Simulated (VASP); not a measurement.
**Adsorption sites of CO on Zn(0001)**

Aim: adsorption energies of CO on the high-symmetry sites of Zn(0001), at a coverage of 1/4.

Main program and level: VASP 6.6.1; RPBE; plane waves and PAW (Zn), in the first sound run; inputs show where later runs differ.

**1. Starting point**

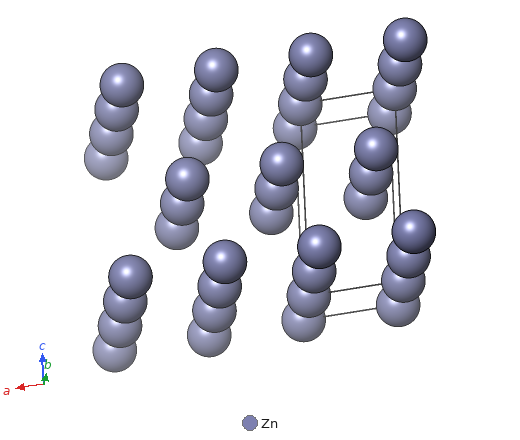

Start, viewed from a free direction; zinc blue. 3×3×1 cells are drawn. Some periodic images of atoms are drawn too.

Coordinates:

```
Zn
1.0
     2.66000    0.00000    0.00000
    -1.33000    2.30363    0.00000
     0.00000    0.00000    4.93696
Zn
2
Direct
  0.00000 0.00000 0.00000
  0.33333 0.66667 0.50000
```

**2. The bulk reference, job relaxation, k-mesh 17×17×8**

The bulk crystal is relaxed first, so that the slabs are cut at this functional's lattice.

File INCAR:

```
SYSTEM = Zn
PREC = Accurate
ENCUT = 570
EDIFF = 1E-06
NELM = 120
ISMEAR = 1
SIGMA = 0.15
LREAL = .FALSE.
ALGO = Normal
GGA = RP
NBANDS = 18
LORBIT = 11
LWAVE = .FALSE.
LCHARG = .FALSE.
KPAR = 4
IBRION = 2
NSW = 30
ISIF = 3
EDIFFG = -0.01
POTIM = 0.4
```

File POSCAR:

```
Zn
1.0
    2.6600000000      0.0000000000      0.0000000000
   -1.3300000000      2.3036275741      0.0000000000
    0.0000000000      0.0000000000      4.9369600000
Zn
2
Direct
    0.0000000000      0.0000000000      0.0000000000
    0.3333333333      0.6666666667      0.5000000000
```

File KPOINTS:

```
Automatic mesh
0
Gamma
17 17 8
0 0 0
```

PAW data sets: Zn (PBE family, release 64).

Launch:

```
mpirun -np 4 vasp_std
```

What it wrote:

```text
[banner, memory and clock lines left out]
running    4 mpi-ranks, on    1 nodes
 distrk:  each k-point on    1 cores,    4 groups
 distr:  one band on    1 cores,    1 groups

 POSCAR found type information on POSCAR Zn
 POSCAR found :  1 types and       2 ions
|                                                                             |
|               ----> ADVICE to this user running VASP <----                  |
|                                                                             |
|     You enforced a specific xc type in the INCAR file but a different       |
|     [... a line on the potential file left out ...]
|     I HOPE YOU KNOW WHAT YOU ARE DOING!                                     |
|                                                                             |

 LDA part: xc-table for (Slater+PW92), standard interpolation
 POSCAR, INCAR and KPOINTS ok, starting setup
 FFT: planning ... GRIDC
 FFT: planning ... GRID_SOFT
 FFT: planning ... GRID
 WAVECAR not read
 entering main loop
       N       E                     dE             d eps       ncg     rms          rms(c)
DAV:   1     0.114989776350E+03    0.11499E+03   -0.13462E+04  6052   0.227E+03
DAV:   2     0.290246268318E+01   -0.11209E+03   -0.10915E+03  5956   0.313E+02
DAV:   3    -0.159086656831E+01   -0.44933E+01   -0.44772E+01  6634   0.708E+01
DAV:   4    -0.161661666137E+01   -0.25750E-01   -0.25742E-01  6596   0.545E+00
DAV:   5    -0.161665143772E+01   -0.34776E-04   -0.34776E-04  6398   0.179E-01    0.402E+00
DAV:   6    -0.146444522995E+01    0.15221E+00   -0.67700E-01  6426   0.175E+01    0.307E+00
DAV:   7    -0.146064449600E+01    0.38007E-02   -0.21287E-02  7076   0.243E+00    0.155E+00
DAV:   8    -0.145871886596E+01    0.19256E-02   -0.21011E-03  7128   0.749E-01    0.481E-02
DAV:   9    -0.145876781132E+01   -0.48945E-04   -0.28065E-04  7826   0.221E-01    0.307E-02
DAV:  10    -0.145877039493E+01   -0.25836E-05   -0.22997E-05  6294   0.654E-02    0.420E-03
DAV:  11    -0.145876997909E+01    0.41583E-06   -0.17026E-07  3838   0.439E-03
   1 F= -.14587700E+01 E0= -.14584578E+01  d E =-.145877E+01
 curvature:   0.00 expect dE= 0.000E+00 dE for cont linesearch  0.000E+00
 trial: gam= 0.00000 g(F)=  0.647E-48 g(S)=  0.280E-01 ort = 0.000E+00 (trialstep = 0.100E+01)
 search vector abs. value=  0.280E-01
 bond charge predicted
       N       E                     dE             d eps       ncg     rms          rms(c)
DAV:   1    -0.201637422856E+01   -0.55760E+00   -0.57755E+00  6330   0.465E+01    0.526E+00
DAV:   2    -0.153753470357E+01    0.47884E+00   -0.14581E+00  6302   0.241E+01    0.181E+00
DAV:   3    -0.149338769116E+01    0.44147E-01   -0.13229E-02  6256   0.130E+00    0.973E-01
DAV:   4    -0.147429361491E+01    0.19094E-01   -0.51077E-03  7996   0.965E-01    0.411E-02
DAV:   5    -0.147436497336E+01   -0.71358E-04   -0.49943E-04  6174   0.201E-01    0.178E-02
DAV:   6    -0.147438218107E+01   -0.17208E-04   -0.93683E-06  6914   0.318E-02    0.430E-03
DAV:   7    -0.147438597029E+01   -0.37892E-05   -0.24111E-06  5610   0.166E-02    0.874E-04
DAV:   8    -0.147438572526E+01    0.24503E-06   -0.85327E-08  3072   0.279E-03
   2 F= -.14743857E+01 E0= -.14741120E+01  d E =-.156157E-01
[... from here on, the cycles between the ionic steps are left out ...]
   3 F= -.14748439E+01 E0= -.14745571E+01  d E =-.160739E-01
   4 F= -.14748490E+01 E0= -.14745642E+01  d E =-.160790E-01
   5 F= -.14747319E+01 E0= -.14744541E+01  d E =-.159619E-01
   6 F= -.14748414E+01 E0= -.14745585E+01  d E =-.160715E-01
   7 F= -.14751217E+01 E0= -.14748709E+01  d E =-.280209E-03
   8 F= -.14757837E+01 E0= -.14756787E+01  d E =-.942279E-03
   9 F= -.14762570E+01 E0= -.14764005E+01  d E =-.141559E-02
  10 F= -.14762686E+01 E0= -.14764333E+01  d E =-.142712E-02
  11 F= -.14760542E+01 E0= -.14761892E+01  d E =0.214376E-03
 trial-energy change:    0.000214  1 .order    0.000002   -0.000465    0.000469
 step:   1.0006(harm=  1.0006)  dis= 0.00000  next Energy=    -1.476384 (dE=-0.116E-03)
 bond charge predicted
       N       E                     dE             d eps       ncg     rms          rms(c)
DAV:   1    -0.148271393222E+01   -0.66597E-02   -0.69625E-02  6394   0.468E+00    0.578E-01
DAV:   2    -0.147703750597E+01    0.56764E-02   -0.20999E-02  6322   0.299E+00    0.194E-01
DAV:   3    -0.147648692610E+01    0.55058E-03   -0.42127E-04  6648   0.312E-01    0.106E-01
DAV:   4    -0.147624461984E+01    0.24231E-03   -0.75783E-05  8648   0.149E-01    0.616E-03
DAV:   5    -0.147624529206E+01   -0.67222E-06   -0.12949E-05  6128   0.357E-02    0.342E-03
DAV:   6    -0.147624446747E+01    0.82459E-06   -0.17554E-07  3074   0.527E-03
  12 F= -.14762445E+01 E0= -.14763948E+01  d E =0.240937E-04
 curvature:  -0.81 expect dE=-0.831E-05 dE for cont linesearch -0.578E-05
 trial: gam= 0.00000 g(F)=  0.660E-50 g(S)=  0.103E-04 ort =-0.517E-04 (trialstep = 0.181E+01)
 search vector abs. value=  0.103E-04
 reached required accuracy - stopping structural energy minimisation
```

Elapsed: 3.6 min, on 4 MPI ranks of AMD EPYC 7R43, shared host; peak memory 0.79 GiB.

The logs omit lines about the potential files and the build; timing stands in the text.

From OUTCAR (step 2):

```text
ion  position               nearest neighbor table
   1  0.000  0.000  0.000-   2 2.91   2 2.91   2 2.91   2 2.91   2 2.91   2 2.91
   2  0.333  0.667  0.500-   1 2.91   1 2.91   1 2.91   1 2.91   1 2.91   1 2.91

  LATTYP: Found a hexagonal cell.
 ALAT       =     2.6600000000
 C/A-ratio  =     1.8560000000

 Subroutine GETGRP returns: Found 24 space group operations
 (whereof 12 operations were pure point group operations)

The static configuration has the point symmetry D_3h.
 The point group associated with its full space group is D_6h.

 Found    165 irreducible k-points:

   k-points           NKPTS =    165   k-points in BZ     NKDIM =    165   number of bands    NBANDS=     18

   dimension x,y,z NGX =    24 NGY =   24 NGZ =   40
   dimension x,y,z NGXF=    48 NGYF=   48 NGZF=   80

   ENCUT  =  570.0 eV  41.89 Ry    6.47 a.u.   5.18  5.18  9.61*2*pi/ulx,y,z

   NELECT =      24.0000    total number of electrons

 k-points in reciprocal lattice and weights: Automatic mesh
   0.00000000  0.00000000  0.00000000       0.000
   0.05882353 -0.00000000  0.00000000       0.003
   0.11764706 -0.00000000  0.00000000       0.003
   0.17647059 -0.00000000  0.00000000       0.003
   0.23529412 -0.00000000  0.00000000       0.003
   0.29411765 -0.00000000  0.00000000       0.003
   0.35294118 -0.00000000  0.00000000       0.003
   0.41176471 -0.00000000  0.00000000       0.003
   0.47058824 -0.00000000  0.00000000       0.003
[...]
0.29411765  0.29411765  0.50000000       0.003
   0.35294118  0.29411765  0.50000000       0.003

 average (electrostatic) potential at core
       1 -37.2237       2 -37.2237

 E-fermi :   2.8918

 k-point     1 :       0.0000    0.0000    0.0000
  band No.  band energies     occupation
    ...
      9      -4.3044      2.00000
     10      -4.1383      2.00000
     11      -4.1383      2.00000
     12      -0.5981      2.00000
     13      -0.4169      2.00000
     14      15.3095      0.00000
     15      18.9290      0.00000
     16      20.1688      0.00000
     17      20.1688      0.00000
     18      21.7235      0.00000

 k-point     2 :       0.0588   -0.0000    0.0000
  band No.  band energies     occupation
    ...
      9      -4.3127      2.00000
     10      -4.1894      2.00000
     11      -4.1377      2.00000
     12      -0.4446      2.00000
     13      -0.3626      2.00000
     14      15.4184      0.00000
     15      18.2640      0.00000
     16      18.9935      0.00000
     17      19.2075      0.00000
     18      20.7713      0.00000

 k-point     3 :       0.1176   -0.0000    0.0000
  band No.  band energies     occupation
    ...
      9      -4.3357      2.00000
     10      -4.2977      2.00000
     11      -4.1371      2.00000
     12      -0.1913      2.00000
     13      -0.0110      2.00000
     14      15.5546      0.00000
     15      15.7319      0.00000
     16      17.8420      0.00000
     17      18.8565      0.00000
     18      19.9251      0.00000

  Total       -0.0142366     -0.0142366     -0.0112864      0.0000000     -0.0000000      0.0000000
  in kB       -0.7107905     -0.7107905     -0.5634957      0.0000000     -0.0000000      0.0000000
  external PRESSURE =      -0.6616922 kB  Pullay stress =       0.0000000 kB

  energy-cutoff  :      570.00
  volume of cell :       32.09
      direct lattice vectors                 reciprocal lattice vectors
     2.691183328  0.000000000  0.000000000     0.371583753  0.214533980  0.000000000
    -1.345591664  2.330633129 -0.000000000    -0.000000000  0.429067959  0.000000000
    -0.000000000 -0.000000000  5.116319480    -0.000000000  0.000000000  0.195453002

 POSITION                                       TOTAL-FORCE (eV/Angst)
 -----------------------------------------------------------------------------------
      0.00000      0.00000      0.00000        -0.000000     -0.000000      0.000000
     -0.00000      1.55376      2.55816         0.000000      0.000000      0.000000
 -----------------------------------------------------------------------------------
    total drift:                                0.000000     -0.000000     -0.000000

  FREE ENERGIE OF THE ION-ELECTRON SYSTEM (eV)
  ---------------------------------------------------
  free  energy   TOTEN  =        -1.4762444675 eV

  energy  without entropy=       -1.4766955917  energy(sigma->0) =       -1.47639484

 reached required accuracy - stopping structural energy minimisation

 total charge
# of ion       s       p       d       tot
------------------------------------------
    1        0.585   0.411   9.716  10.712
    2        0.585   0.411   9.716  10.712
--------------------------------------------------
tot          1.169   0.823  19.433  21.425

[... 3 further parts left out ...]
```

The PAW data sets were made with PBE, which is usual practice but a small mismatch for other functionals. The run keeps the 24 symmetry operations of its start, so it cannot find a distortion of lower symmetry.

Step by step:

| step | energy less that of the first step (eV) | largest force (eV/Å) | pressure (GPa) | volume (Å³) |
| --- | --- | --- | --- | --- |
| 1 | 0.0000 | 0.0000 | 3.66 | 30.25 |
| 2 | -0.0156 | 0.0000 | 0.59 | 31.48 |
| 3 | -0.0161 | 0.0000 | 0.03 | 31.77 |
| 4 | -0.0161 | 0.0000 | 0.01 | 31.74 |
| 5 | -0.0160 | 0.0000 | 0.30 | 31.61 |
| 6 | -0.0161 | 0.0000 | 0.09 | 31.71 |
| 7 | -0.0164 | 0.0000 | 0.15 | 31.74 |
| 8 | -0.0170 | 0.0000 | 0.09 | 31.82 |
| 9 | -0.0175 | 0.0000 | 0.09 | 31.98 |
| 10 | -0.0175 | 0.0000 | 0.31 | 31.96 |
| 11 | -0.0173 | 0.0000 | -0.32 | 32.22 |
| 12 | -0.0175 | 0.0000 | -0.07 | 32.09 |

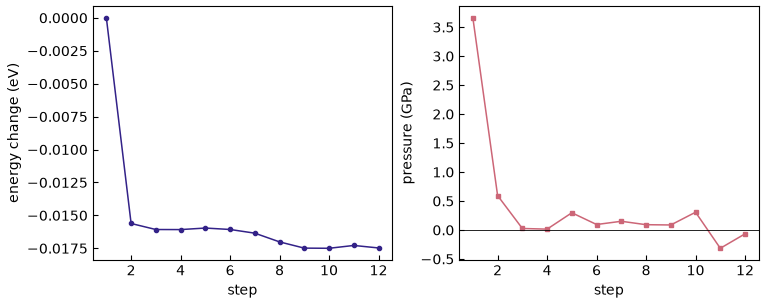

Energy and pressure along the relaxation.

| conventional cell, symmetrised | before | after | change |
| --- | --- | --- | --- |
| a (Å) | 2.660 | 2.691 | +1.2 % |
| b (Å) | 2.660 | 2.691 | +1.2 % |
| c (Å) | 4.937 | 5.116 | +3.6 % |
| volume (Å³/atom) | 15.13 | 16.05 | +6.1 % |

The relaxed structure:

```cif
data_structure
_symmetry_space_group_name_H-M 'P 1'
_symmetry_Int_Tables_number 1
_cell_length_a 2.6912
_cell_length_b 2.6912
_cell_length_c 5.1163
_cell_angle_alpha 90.000
_cell_angle_beta 90.000
_cell_angle_gamma 120.000
_cell_volume 32.09
loop_
_atom_site_label
_atom_site_type_symbol
_atom_site_fract_x
_atom_site_fract_y
_atom_site_fract_z
_atom_site_occupancy
Zn1 Zn 0.00000 0.00000 0.00000 1
Zn2 Zn 0.33333 0.66667 0.50000 1
```

Numbers from this step:

* electronic cycles: 80
* electrons: 24
* free energy (TOTEN): -1.476 eV
* energy at zero smearing: -1.476 eV
* Fermi energy: 2.892 eV
* metallic: yes

The run ended after 12 ionic steps, 0.017 eV below its first step, once forces and stress met EDIFFG = -0.01.

Energy at zero smearing: -1.47639 eV.

**3. The bulk reference, job self-consistent run, k-mesh 20×20×9**

File INCAR:

```
SYSTEM = Zn
PREC = Normal
ENCUT = 440
EDIFF = 1E-06
NELM = 120
ISMEAR = 1
SIGMA = 0.15
LREAL = .FALSE.
ALGO = Fast
GGA = RP
NBANDS = 18
LORBIT = 11
LWAVE = .FALSE.
LCHARG = .FALSE.
KPAR = 4
```

File POSCAR:

```
Zn
1.0
    2.6911833283      0.0000000000      0.0000000000
   -1.3455916642      2.3306331286      0.0000000000
    0.0000000000      0.0000000000      5.1163194799
Zn
2
Direct
    0.0000000000      0.0000000000      0.0000000000
    0.3333333333      0.6666666667      0.5000000000
```

File KPOINTS:

```
Automatic mesh
0
Gamma
20 20 9
0 0 0
```

Launch:

```
mpirun -np 4 vasp_std
```

What it wrote:

```text
[banner, memory and clock lines left out]
running    4 mpi-ranks, on    1 nodes
[...]
[... a notice as in an earlier step ...]

 LDA part: xc-table for (Slater+PW92), standard interpolation
 POSCAR, INCAR and KPOINTS ok, starting setup
[...]
entering main loop
       N       E                     dE             d eps       ncg     rms          rms(c)
DAV:   1     0.103036927542E+03    0.10304E+03   -0.11540E+04  8112   0.189E+03
DAV:   2     0.235492428765E+01   -0.10068E+03   -0.97918E+02  7972   0.279E+02
DAV:   3    -0.159132897940E+01   -0.39463E+01   -0.39341E+01  9000   0.642E+01
DAV:   4    -0.161211678162E+01   -0.20788E-01   -0.20783E-01  8764   0.487E+00
DAV:   5    -0.161214681517E+01   -0.30034E-04   -0.30033E-04  8586   0.161E-01    0.355E+00
RMM:   6    -0.148211357032E+01    0.13003E+00   -0.58347E-01  8934   0.951E+00    0.283E+00
RMM:   7    -0.148034209649E+01    0.17715E-02   -0.14559E-02  9090   0.179E+00    0.141E+00
RMM:   8    -0.147874100800E+01    0.16011E-02   -0.61152E-03  8640   0.814E-01    0.961E-02
RMM:   9    -0.147882724693E+01   -0.86239E-04   -0.15577E-03  9226   0.586E-01    0.987E-02
WARNING in EDDRMM: call to ZHEGV failed, returncode =   8  4     15
RMM:  10    -0.147878282151E+01    0.44425E-04   -0.31126E-04  9315   0.207E-01    0.664E-03
RMM:  11    -0.147878539181E+01   -0.25703E-05   -0.21429E-05  9332   0.606E-02    0.539E-03
WARNING in EDDRMM: call to ZHEGV failed, returncode =   8  4     16
RMM:  12    -0.147878552576E+01   -0.13395E-06   -0.10939E-06  5631   0.126E-02
   1 F= -.14787855E+01 E0= -.14786259E+01  d E =-.478845E-03
```

Run time: 15 s. Hardware: 4 MPI ranks; peak memory 0.6 GiB; 58 s of CPU time.

OUTCAR, selected parts (step 3):

```text
  Total       -0.1577697     -0.1577697     -0.0649504      0.0000000      0.0000000      0.0000000
  in kB       -7.8769734     -7.8769734     -3.2427797      0.0000000      0.0000000      0.0000000
  external PRESSURE =      -6.3322422 kB  Pullay stress =       0.0000000 kB

 POSITION                                       TOTAL-FORCE (eV/Angst)
 -----------------------------------------------------------------------------------
      0.00000      0.00000      0.00000        -0.000000      0.000000      0.000000
     -0.00000      1.55376      2.55816         0.000000      0.000000      0.000000
 -----------------------------------------------------------------------------------
    total drift:                               -0.000020      0.000011     -0.000000

  FREE ENERGIE OF THE ION-ELECTRON SYSTEM (eV)
  ---------------------------------------------------
  free  energy   TOTEN  =        -1.4787855258 eV

  energy  without entropy=       -1.4783066805  energy(sigma->0) =       -1.47862591

[... 3 further parts left out ...]
[key lines of the parts left out:]
E-fermi :   2.9276
```

This step gave:

```
electronic cycles       : 12
free energy (TOTEN)     : -1.479 eV
energy at zero smearing : -1.479 eV
Fermi energy            : 2.928 eV
```

Energy at zero smearing: -1.47863 eV.

The run ends at a pressure of -0.63 GPa.

(Part 1 of 7 ends here.)

[Lines on the potential files, build, host, timing and source positions are cut from VASP's logs without a mark.]

[Logs are printed without paths, hosts, clocks, repeated set-up lines and the standing remarks that a program may print on its own settings, such as how far it seeks lower states.]

[Hosts, paths, dates, database ids (printed as entryN), source tags and the programs' standing remarks are cut or masked in the printed files.]

[Runs that stopped without an error message from VASP are left out.]

[In band tables of VASP the shares of atoms and orbitals are scaled to a sum of 1 inside the atoms' spheres.]
